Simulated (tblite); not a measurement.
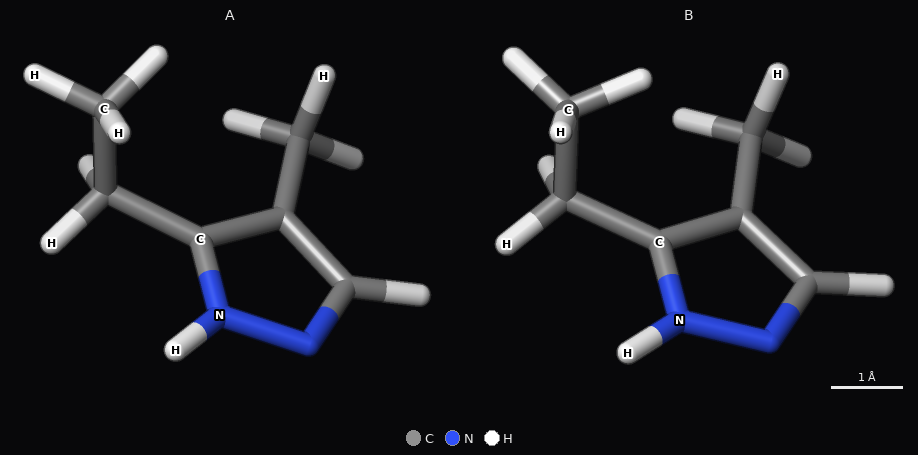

Two geometries of C₆H₁₀N₂, drawn at one scale. One is the start of a relaxation, the other its converged end. Style: stick. Shown at a tilt.

Computed with GFN2-xTB geometry optimisation, gas phase (tblite 0.8.0). 

Q: Which one is relaxed?

A: Structure A is the relaxed one. The largest move after the best rigid fit is that of an H atom, 0.50 Å. By element the largest moves are H 0.50 Å, C 0.12 Å, N 0.08 Å. Some distances before and after: C–H 1.144 → 1.088 Å, H–N 1.058 → 1.007 Å, C–N 1.382 → 1.354 Å, C–H 1.113 → 1.089 Å. Bond angles that change, for instance: N–N–H 130.0° → 120.0°, C–C–H 102.6° → 109.2°, H–C–H 102.9° → 108.9°. Over 63 geometry steps the energy falls by 49.6 kJ/mol.

Time and hardware: the GFN2-xTB geometry optimisation behind this (18 atoms in its input) took 0.62 s (wall time) on one thread of Intel Xeon at 2.7 GHz, with a peak memory of 0.18 GiB. The host was shared, so the time is rough.
